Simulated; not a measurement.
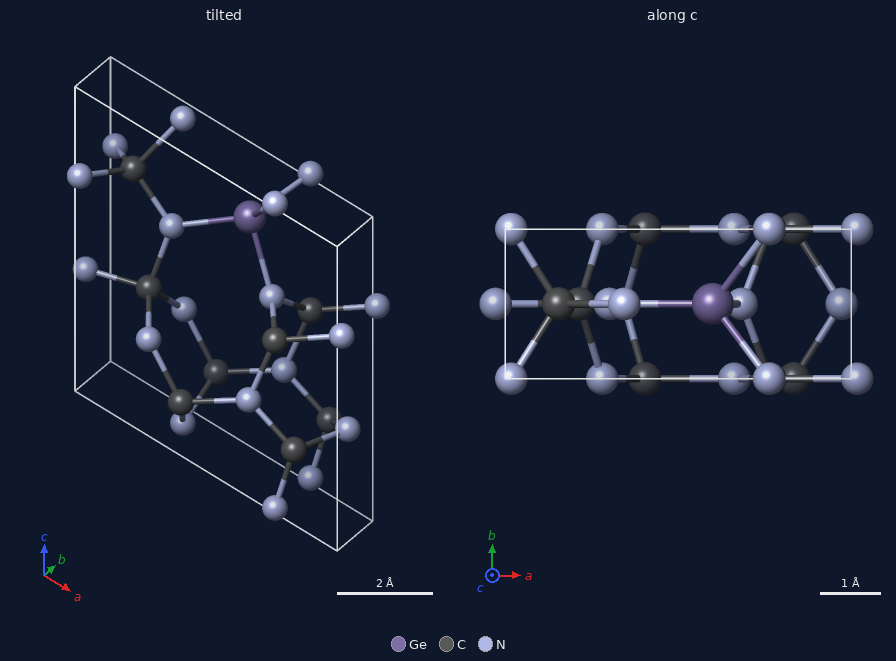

Ball-and-stick drawing of the structure, looking slightly off an axis and along the c axis. The conventional unit cell is drawn as a box.

GeC₅N₈, space group Pm (No. 6), a = 6.560 Å, b = 2.515 Å, c = 6.682 Å, α = 90.00°, β = 117.56°, γ = 90.00°. It derives from a structure type filled with these elements by a generator (whether the compound takes this form wasn't checked). Earlier steps of the study, as a rule a relaxation of our own, may have changed the cell and positions, so they can lie some per cent off the listed ones. It was run through an electronic-structure code as a DFT input.

This one geometry was computed with an electronic-structure code (DFT, plane waves, PAW) at five levels of theory: PBE0, PBE with spin-orbit coupling, r2SCAN, HSE06 and PBE. It was relaxed beforehand with r2SCAN.

Which level gives the highest pressure at this volume, and what does that say about its equilibrium volume?

Highest: PBE with spin-orbit coupling (6.1 GPa) and PBE (6.2 GPa), which points to the largest equilibrium volume. Lowest, with the smallest volume: PBE0 (-5.4 GPa) and HSE06 (-5.3 GPa). Levels within 0.5 GPa of each other can't be told apart.

How does the band gap change with the level of theory?

PBE with spin-orbit coupling: a gap of 2.56 eV, indirect; PBE: a gap of 2.56 eV, indirect; r2SCAN: a gap of 2.99 eV, indirect; HSE06: a gap of 3.99 eV, indirect; PBE0: a gap of 4.76 eV, indirect.

Collect the results in a table.

| level | cutoff (eV) | k-mesh of the run's cell | gap (eV) | pressure (GPa) |
| --- | --- | --- | --- | --- |
| PBE0 | 420 | 4×6×4 | 4.76 | -5.4 |
| PBE with spin-orbit coupling | 420 | 4×10×4 | 2.56 | 6.1 |
| r2SCAN | 500 | 4×10×4 | 2.99 | 0.0 |
| HSE06 | 420 | 4×6×4 | 3.99 | -5.3 |
| PBE | 420 | 4×10×4 | 2.56 | 6.2 |

Gaps are taken on the k-mesh, the band path or extra points of each run.

Run times: 5 timed runs behind this (inputs of 14 atoms) took 3.5 to 78 s of wall time each (median 13 s), on one NVIDIA H100 GPU, with 2 threads of AMD EPYC 7R13 (Zen 3). Of these: r2SCAN single point, 3.5 s; PBE band structure, 6 s; PBE0 single point, 70 s; HSE06 single point, 78 s. The times give a sense of scale, and aren't a controlled comparison. The hosts were shared with other jobs. The program was a development build.
